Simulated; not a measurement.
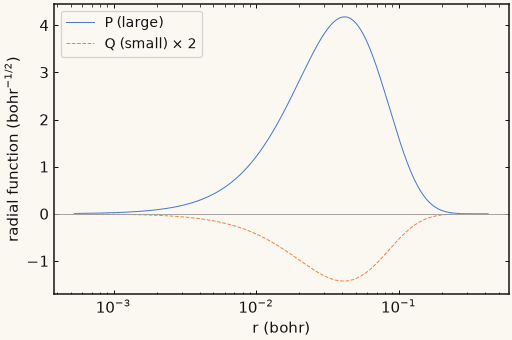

The Am⁸⁴⁺ ion; electrons: [Ne] 3s1. All numbers are computed, not measured: Dirac Kohn-Sham, LDA (Slater exchange, Perdew-Wang correlation), spin-unpolarised, spherical densities, finite nucleus (the in-house radial solver).

```
Z 95
configuration [Ne] 3s1
relativity Dirac
functional lda,pw
spin unpolarised
j_filling average
nucleus finite rms 5.9048 fm
c 137.035999084
```

The plot shows the large and small radial components of one occupied spinor.

Question: Which spinor (n, l, j) is it?

Answer: It is 2p3/2. The spinor has κ = −2: the large component has l = 1 and 0 radial nodes, the small one has l = 2. The small component carries 2.8 % of the norm; ⟨r⟩ = 0.0530 bohr and the eigenvalue is −26.71 keV. The nodes of P give n − l − 1 and its extent picks the shell; Q has as many nodes as P for κ < 0 and one more for κ > 0.

Timing: the run behind this took 0.04 s of wall time on one thread (processor not recorded).
